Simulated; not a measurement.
## 1T-PtSe2 monolayer: dipole of the cell against applied field, fitted and tested on a withheld row

System: 1T-PtSe2 monolayer, 2 Se and 1 Pt in the cell. Cell as run: a = 3.707, b = 3.707, c = 20.649 Å, angles 90.0, 90.0, 120.0°, 3 atoms. From the study “1T-PtSe2 monolayer in a perpendicular field”.

Method: plane-wave DFT, PBE-D3(BJ), built-in PAW; response to a field along the normal, atoms held. Semilocal functionals give gaps that are too small, and excitons are not included. The field series itself is without spin-orbit coupling.

Computed values, one withheld:

```csv
applied field (V/Å),dipole of the cell (e·Å)
-0.25,-0.0812
-0.03,-0.0097
0,0.0000
0.03,0.0097
0.15,?
0.25,0.0812
```

**Question.** Fit the rows given and predict the dipole of the cell at applied field = 0.15 V/Å.

**Law.** In a weak field the induced dipole is proportional to the field, so the points should lie on a straight line whose intercept is the permanent dipole. In symbols, p = c0 + c1 F, with dipole of the cell in e·Å.

**Fit.** Least squares on 5 rows: the means are 0 for F and 0 for the value; the sums about the means are Sxx = 0.1268 and Sxy = 0.041182. So c1 = Sxy/Sxx = 0.324779 and c0 = 0 − c1 × 0 = 0.

```csv
applied field (V/Å),computed,fit,computed − fit
-0.25,-0.0812,-0.08119,-0.00001
-0.03,-0.0097,-0.00974,0.00004
0,0.0000,0.00000,0.00000
0.03,0.0097,0.00974,-0.00004
0.25,0.0812,0.08119,0.00001
```

The slope, 0.325 e Å²/V, is the response of the cell; times 14.40 eV Å it is a polarisability volume α of 4.68 Å³. Over the cell's area of 11.9 Å², 4πα/A = 4.94 Å, which in a slab model is d (1 − 1/ε).

**Prediction.** At applied field = 0.15 V/Å the law predicts 0.04872 e·Å. The computed value is 0.0487 e·Å, within one unit of its last digit of the prediction. The row lies between fitted rows, so this is an interpolation. The miss is of the size of the rounding of the printed values.

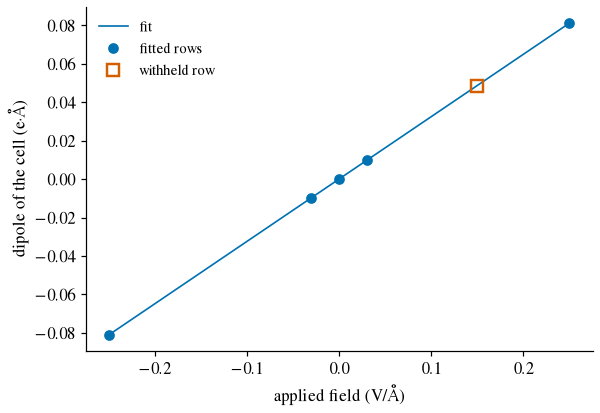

The rows, the fitted law and the withheld row.

Wall times in the study that this comes from, which may hold more runs than are used here (PBE-D3(BJ), PtSe2, 3 atoms, k-mesh 12×12×1, cutoff 420 eV), all on 4 threads of Arm Neoverse N1, shared host:

| run | runs | wall time |
| --- | --- | --- |
| SCF, bands and DOS | 2 | 34 to 35 s each |
| SCF and bands | 4 | 18 to 20 s each |

[Logs are printed without paths, hosts, clocks, repeated set-up lines and the standing remarks that a program may print on its own settings, such as how far it seeks lower states.]

[Hosts, paths, dates, database ids (printed as entryN), source tags and the programs' standing remarks are cut or masked in the printed files.]

[Maps of the electrostatic potential energy from the program leave out the sawtooth potential of an applied field or a dipole correction, so their vacuum need not be flat; planar profiles and work functions include it.]
